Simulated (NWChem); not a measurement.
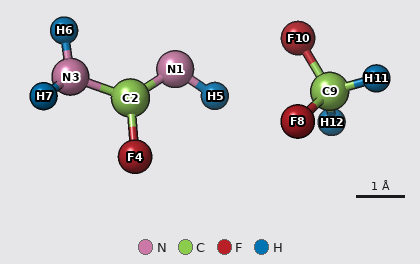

**Figure 1.** The structure (ball-and-stick view, seen at a tilt; atoms are numbered from 1 in the order of the input).

Single-point calculation, with input and output: C2H5F3N2

System: C2H5F3N2.
Method: r2SCAN/6-31+G*, RKS (NWChem 7.3.0).

**Input**
```
echo
start m1
title "C2H5F3N2"
memory 2200 mb
geometry noautosym nocenter noautoz
 N       -0.848870       1.059810      -0.303070
 C       -0.259970      -0.035790      -0.163870
 N        0.769330      -0.288790       0.681230
 F       -0.598870      -1.165090      -0.821370
 H       -1.629770       0.986010      -0.944470
 H        1.212430       0.521310       1.077330
 H        1.355730      -1.077490       0.474230
 F       -1.957590       1.025630      -3.249560
 C       -2.665450       2.118540      -2.887770
 F       -1.934850       2.832570      -2.003000
 H       -2.842410       2.732790      -3.774870
 H       -3.589210       1.794180      -2.400680
end
basis spherical bse
 * library 6-31+G*
end
dft
 xc r2scan
 grid fine
 convergence energy 1e-08
 maxiter 100
 mulliken
 noprint "final vectors analysis"
end
task dft energy
```

Hardware: 1 thread of Intel Xeon @ 2.50GHz (Skylake/Cascade Lake), 16 GiB of memory available, shared host.

Launch command:
```bash
nwchem m1.nw > m1.out
```

**What the program printed**
```
============================== echo of input deck ==============================
echo
start m1
title "C2H5F3N2"
memory 2200 mb
geometry noautosym nocenter noautoz
 N       -0.848870       1.059810      -0.303070
 C       -0.259970      -0.035790      -0.163870
 N        0.769330      -0.288790       0.681230
 F       -0.598870      -1.165090      -0.821370
 H       -1.629770       0.986010      -0.944470
 H        1.212430       0.521310       1.077330
 H        1.355730      -1.077490       0.474230
 F       -1.957590       1.025630      -3.249560
 C       -2.665450       2.118540      -2.887770
 F       -1.934850       2.832570      -2.003000
 H       -2.842410       2.732790      -3.774870
 H       -3.589210       1.794180      -2.400680
end
basis spherical bse
 * library 6-31+G*
end
dft
 xc r2scan
 grid fine
 convergence energy 1e-08
 maxiter 100
 mulliken
 noprint "final vectors analysis"
end
task dft energy
================================================================================

             Northwest Computational Chemistry Package (NWChem) 7.3.0
             --------------------------------------------------------

           Job information
           ---------------

    nwchem branch   = 7.3.0
    use scalapack   = T
    input           = m1.nw
    prefix          = m1.
    data base       = ./m1.db
    status          = startup
    nproc           =        1

           Memory information
           ------------------

    heap     =     72089594 doubles =      550.0 Mbytes
    stack    =     72089599 doubles =      550.0 Mbytes
    global   =    144179200 doubles =     1100.0 Mbytes (distinct from heap & stack)
    total    =    288358393 doubles =     2200.0 Mbytes
    verify   = yes
    hardfail = no

           Directory information
           ---------------------

  0 permanent = .
  0 scratch   = .

                                NWChem Input Module
                                -------------------

                                     C2H5F3N2
                                     --------

 Scaling coordinates for geometry "geometry" by  1.889725989
 (inverse scale =  0.529177249)

                             Geometry "geometry" -> ""
                             -------------------------

 Output coordinates in angstroms (scale by  1.889725989 to convert to a.u.)

  No.       Tag          Charge          X              Y              Z
 ---- ---------------- ---------- -------------- -------------- --------------
    1 N                    7.0000    -0.84887000     1.05981000    -0.30307000
    2 C                    6.0000    -0.25997000    -0.03579000    -0.16387000
    3 N                    7.0000     0.76933000    -0.28879000     0.68123000
    4 F                    9.0000    -0.59887000    -1.16509000    -0.82137000
    5 H                    1.0000    -1.62977000     0.98601000    -0.94447000
    6 H                    1.0000     1.21243000     0.52131000     1.07733000
    7 H                    1.0000     1.35573000    -1.07749000     0.47423000
    8 F                    9.0000    -1.95759000     1.02563000    -3.24956000
    9 C                    6.0000    -2.66545000     2.11854000    -2.88777000
   10 F                    9.0000    -1.93485000     2.83257000    -2.00300000
   11 H                    1.0000    -2.84241000     2.73279000    -3.77487000
   12 H                    1.0000    -3.58921000     1.79418000    -2.40068000

      Atomic Mass
      -----------

      N                 14.003070
      C                 12.000000
      F                 18.998400
      H                  1.007825

 Effective nuclear repulsion energy (a.u.)     311.9673394289

            Nuclear Dipole moment (a.u.)
            ----------------------------
        X                 Y               Z
 ---------------- ---------------- ----------------
  -120.9884214052    88.9842299324  -143.4236829786

            XYZ format geometry
            -------------------
    12
 geometry
 N                    -0.84887000     1.05981000    -0.30307000
 C                    -0.25997000    -0.03579000    -0.16387000
 N                     0.76933000    -0.28879000     0.68123000
 F                    -0.59887000    -1.16509000    -0.82137000
 H                    -1.62977000     0.98601000    -0.94447000
 H                     1.21243000     0.52131000     1.07733000
 H                     1.35573000    -1.07749000     0.47423000
 F                    -1.95759000     1.02563000    -3.24956000
 C                    -2.66545000     2.11854000    -2.88777000
 F                    -1.93485000     2.83257000    -2.00300000
 H                    -2.84241000     2.73279000    -3.77487000
 H                    -3.58921000     1.79418000    -2.40068000

 ==============================================================================
                                internuclear distances
 ------------------------------------------------------------------------------
       center one      |      center two      | atomic units |  angstroms
 ------------------------------------------------------------------------------
    2 C                |   1 N                |     2.36519  |     1.25161
    3 N                |   2 C                |     2.56172  |     1.35560
    4 F                |   2 C                |     2.55111  |     1.34999
    5 H                |   1 N                |     1.91474  |     1.01324
    6 H                |   3 N                |     1.89868  |     1.00474
    7 H                |   3 N                |     1.89799  |     1.00437
    9 C                |   8 F                |     2.55387  |     1.35145
   10 F                |   9 C                |     2.55388  |     1.35146
   11 H                |   9 C                |     2.06626  |     1.09342
   12 H                |   9 C                |     2.06646  |     1.09353
 ------------------------------------------------------------------------------
                         number of included internuclear distances:         10
 ==============================================================================

 ==============================================================================
                                 internuclear angles
 ------------------------------------------------------------------------------
        center 1       |       center 2       |       center 3       |  degrees
 ------------------------------------------------------------------------------
    2 C                |   1 N                |   5 H                |   111.67
    1 N                |   2 C                |   3 N                |   126.15
    1 N                |   2 C                |   4 F                |   124.05
    3 N                |   2 C                |   4 F                |   109.76
    2 C                |   3 N                |   6 H                |   115.48
    2 C                |   3 N                |   7 H                |   117.48
    6 H                |   3 N                |   7 H                |   117.19
    8 F                |   9 C                |  10 F                |   108.62
    8 F                |   9 C                |  11 H                |   108.78
    8 F                |   9 C                |  12 H                |   108.77
   10 F                |   9 C                |  11 H                |   108.77
   10 F                |   9 C                |  12 H                |   108.77
   11 H                |   9 C                |  12 H                |   113.04
 ------------------------------------------------------------------------------
                            number of included internuclear angles:         13
 ==============================================================================

 Summary of "ao basis" -> "" (spherical)
 ------------------------------------------------------------------------------
       Tag                 Description            Shells   Functions and Types
 ---------------- ------------------------------  ------  ---------------------
 *                          6-31+G*                   on all atoms

                                 NWChem DFT Module
                                 -----------------

                                     C2H5F3N2

                      Basis "ao basis" -> "ao basis" (spherical)
                      -----
  [basis functions not shown]

 Summary of "ao basis" -> "ao basis" (spherical)
 ------------------------------------------------------------------------------
       Tag                 Description            Shells   Functions and Types
 ---------------- ------------------------------  ------  ---------------------
 N                          6-31+G*                  8       18   4s3p1d
 C                          6-31+G*                  8       18   4s3p1d
 F                          6-31+G*                  8       18   4s3p1d
 H                          6-31+G*                  2        2   2s

 Summary of "ao basis" -> "ao basis" (spherical)
 ------------------------------------------------------------------------------
       Tag                 Description            Shells   Functions and Types
 ---------------- ------------------------------  ------  ---------------------
 N                          6-31+G*                  8       18   4s3p1d
 C                          6-31+G*                  8       18   4s3p1d
 F                          6-31+G*                  8       18   4s3p1d
 H                          6-31+G*                  2        2   2s

  Caching 1-el integrals
  itol2e modified to match energy
  convergence criterion.
  tol_rho modified to match energy
  convergence criterion.

            General Information
            -------------------
          SCF calculation type: DFT
          Wavefunction type:  closed shell.
          No. of atoms     :    12
          No. of electrons :    58
           Alpha electrons :    29
            Beta electrons :    29
          Charge           :     0
          Spin multiplicity:     1
          Use of symmetry is: off; symmetry adaption is: off
          Maximum number of iterations: 100
          AO basis - number of functions:   136
                     number of shells:    66
          Convergence on energy requested:  1.00D-08
          Convergence on density requested:  1.00D-05
          Convergence on gradient requested:  5.00D-04

              XC Information
              --------------
                      r^2SCAN Method XC Functional
               r^2SCAN metaGGA Exchange Functional  1.000
                     r^2SCAN Correlation Potential  1.000

             Grid Information
             ----------------
          Grid used for XC integration:  fine
          Radial quadrature: Mura-Knowles
          Angular quadrature: Lebedev.
          Tag              B.-S. Rad. Rad. Pts. Rad. Cut. Ang. Pts.
          ---              ---------- --------- --------- ---------
          N                   0.65       70          16.0       590
          C                   0.70       70          15.0       590
          F                   0.50       70          14.0       590
          H                   0.35       60          16.0       590
          Grid pruning is: on
          Number of quadrature shells:   790
          Spatial weights used:  Erf1

          Convergence Information
          -----------------------
          Convergence aids based upon iterative change in
          total energy or number of iterations.
          Levelshifting, if invoked, occurs when the
          HOMO/LUMO gap drops below (HL_TOL):  1.00D-02
          DIIS, if invoked, will attempt to extrapolate
          using up to (NFOCK): 10 stored Fock matrices.

                    Damping( 0%)  Levelshifting(0.5)       DIIS
                  --------------- ------------------- ---------------
          dE  on:    start            ASAP                start
          dE off:    2 iters        100 iters           100 iters

      Screening Tolerance Information
      -------------------------------
          Density screening/tol_rho:  1.00D-11
          AO Gaussian exp screening on grid/accAOfunc:  18
          CD Gaussian exp screening on grid/accCDfunc:  20
          XC Gaussian exp screening on grid/accXCfunc:  20
          Schwarz screening/accCoul:  1.00D-09

      Superposition of Atomic Density Guess
      -------------------------------------

 Sum of atomic energies:        -484.54419738

      Non-variational initial energy
      ------------------------------

 Total energy =    -487.377548
 1-e energy   =   -1288.426655
 2-e energy   =     489.081767
 HOMO         =      -0.328264
 LUMO         =       0.044744

   Time after variat. SCF:      1.1

     ---------------------------------------------
      Total Density - Mulliken Population Analysis
     ---------------------------------------------

    Atom       Charge   Shell Charges
 -----------   ------   -------------------------------------------------------
    1 N    7     8.07   2.00  0.85  2.65  0.92  1.61 -0.04  0.06  0.03
    2 C    6     4.91   2.00  0.66  1.43  0.26  0.32  0.03  0.09  0.12
    3 N    7     7.98   2.00  0.80  2.60  0.84  1.69 -0.08  0.11  0.02
    4 F    9     9.45   2.00  0.95  3.40  1.02  2.03 -0.03  0.08  0.01
    5 H    1     0.55   0.42  0.14
    6 H    1     0.52   0.41  0.11
    7 H    1     0.52   0.41  0.11
    8 F    9     9.43   2.00  0.95  3.42  1.01  2.02 -0.04  0.07  0.01
    9 C    6     5.50   2.00  0.66  1.46  0.54  0.62  0.06  0.06  0.09
   10 F    9     9.42   2.00  0.95  3.42  1.01  2.02 -0.05  0.06  0.01
   11 H    1     0.83   0.50  0.33
   12 H    1     0.82   0.50  0.32
   Time prior to 1st pass:      1.1

 Grid_pts file          = ./m1.gridpts.0
 Record size in doubles =  12289        No. of grid_pts per rec  =   3070
 Max. records in memory =    168        Max. recs in file   = *********

           Memory utilization after 1st SCF pass:
           Heap Space remaining (MW):       36.47            36465538
          Stack Space remaining (MW):       72.09            72088564

   convergence    iter        energy       DeltaE   RMS-Dens  Diis-err    time
 ---------------- ----- ----------------- --------- --------- ---------  ------
 d= 0,ls=0.0,diis     1   -487.8114160725 -8.00D+02  1.63D-02  1.81D+00     8.1
 d= 0,ls=0.0,diis     2   -487.4524406156  3.59D-01  1.13D-02  5.48D+00    14.4
 d= 0,ls=0.0,diis     3   -487.9887437079 -5.36D-01  3.55D-03  2.05D-01    20.6
 d= 0,ls=0.0,diis     4   -488.0015314503 -1.28D-02  1.43D-03  1.05D-01    26.8
 d= 0,ls=0.0,diis     5   -488.0125723655 -1.10D-02  2.63D-04  2.74D-03    33.8
  Resetting Diis
 d= 0,ls=0.0,diis     6   -488.0127981814 -2.26D-04  7.02D-05  1.65D-04    40.8
 d= 0,ls=0.0,diis     7   -488.0128141624 -1.60D-05  4.45D-05  1.92D-05    47.8
 d= 0,ls=0.0,diis     8   -488.0128106445  3.52D-06  2.94D-05  5.22D-05    54.7
 d= 0,ls=0.0,diis     9   -488.0128161463 -5.50D-06  3.97D-06  5.50D-07    61.6
 d= 0,ls=0.0,diis    10   -488.0128162032 -5.69D-08  1.26D-06  4.51D-08    68.7
 d= 0,ls=0.0,diis    11   -488.0128162081 -4.86D-09  2.71D-07  3.56D-09    75.7

         Total DFT energy =     -488.012816208063
      One electron energy =    -1292.380128168403
           Coulomb energy =      550.088359833480
    Exchange-Corr. energy =      -57.688387302006
 Nuclear repulsion energy =      311.967339428866

 Numeric. integr. density =       58.000000214226

     Total iterative time =     74.6s

     ---------------------------------------------
      Total Density - Mulliken Population Analysis
     ---------------------------------------------

    Atom       Charge   Shell Charges
 -----------   ------   -------------------------------------------------------
    1 N    7     7.64   2.00  0.80  2.43  0.97  1.33  0.02  0.06  0.03
    2 C    6     5.40   2.00  0.70  1.93  0.21  0.31  0.04  0.10  0.13
    3 N    7     7.81   2.00  0.77  2.57  0.89  1.56 -0.09  0.09  0.03
    4 F    9     9.32   2.00  0.94  3.30  1.04  1.91 -0.00  0.11  0.02
    5 H    1     0.65   0.50  0.15
    6 H    1     0.58   0.50  0.09
    7 H    1     0.59   0.50  0.09
    8 F    9     9.28   2.00  0.94  3.30  1.03  1.89 -0.01  0.10  0.02
    9 C    6     5.85   2.00  0.69  1.91  0.51  0.55  0.05  0.03  0.11
   10 F    9     9.24   2.00  0.94  3.30  1.03  1.89 -0.02  0.08  0.02
   11 H    1     0.81   0.54  0.27
   12 H    1     0.81   0.54  0.27

     -------------------------------------------
      Total Density - Lowdin Population Analysis
     -------------------------------------------

    Atom       Charge   Shell Charges
 -----------   ------   -------------------------------------------------------
    1 N    7     7.44   1.99  0.70  2.27  0.51  1.52  0.10  0.26  0.07
    2 C    6     5.82   1.98  0.48  1.70  0.26  0.91  0.06  0.14  0.30
    3 N    7     7.49   1.99  0.67  2.39  0.47  1.58  0.08  0.25  0.06
    4 F    9     9.24   1.99  0.91  3.15  0.72  1.93  0.14  0.36  0.04
    5 H    1     0.67   0.45  0.22
    6 H    1     0.66   0.45  0.21
    7 H    1     0.67   0.45  0.22
    8 F    9     9.29   1.99  0.91  3.16  0.72  1.94  0.15  0.37  0.04
    9 C    6     5.83   1.99  0.50  1.70  0.32  0.90  0.08  0.10  0.25
   10 F    9     9.29   1.99  0.92  3.15  0.72  1.94  0.15  0.38  0.04
   11 H    1     0.80   0.50  0.30
   12 H    1     0.80   0.50  0.30

 center of mass
 --------------
 x =  -2.10584549 y =   1.52367261 z =  -2.52422987

 moments of inertia (a.u.)
 ------------------
        1517.171779874111         452.375116912980        -574.612639549339
         452.375116912980        1276.746266830472         451.117817688475
        -574.612639549339         451.117817688475        1245.369756417566

     Multipole analysis of the density
     ---------------------------------

     L   x y z        total         alpha         beta         nuclear
     -   - - -        -----         -----         ----         -------
     0   0 0 0     -0.000000    -29.000000    -29.000000     58.000000

     1   1 0 0      0.031180     60.509801     60.509801   -120.988421
     1   0 1 0     -0.129533    -44.556881    -44.556881     88.984230
     1   0 0 1     -0.258291     71.582696     71.582696   -143.423683

     2   2 0 0    -19.542667   -278.594431   -278.594431    537.646196
     2   1 1 0     -4.289164    211.113617    211.113617   -426.516398
     2   1 0 1      6.997007   -302.365563   -302.365563    611.728133
     2   0 2 0    -30.961345   -269.687888   -269.687888    508.414431
     2   0 1 1     -3.881364    227.048225    227.048225   -457.977813
     2   0 0 2    -26.768606   -394.765116   -394.765116    762.761626

 Task  times  cpu:       75.7s     wall:       75.7s
 Total times  cpu:       75.8s     wall:       75.8s
```

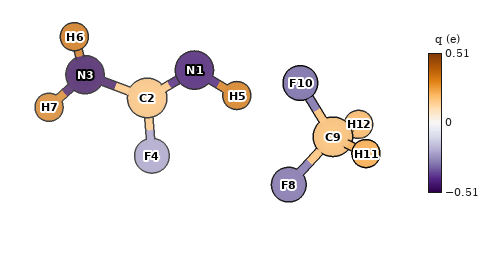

**Figure 2.** Löwdin charges, as the colour of each atom (ball-and-stick view, seen at a tilt; atoms are numbered from 1 in the order of the input). By element: N −0.49 to −0.44, C +0.17 to +0.18, F −0.29 to −0.24 and H +0.20 to +0.34 e.

**Results in brief**

- outcome: converged
- total energy: −488.012816 hartree
- basis functions: 136
- dipole moment: 0.74 D
- wall time: 77 s
- peak memory: 0.12 GiB
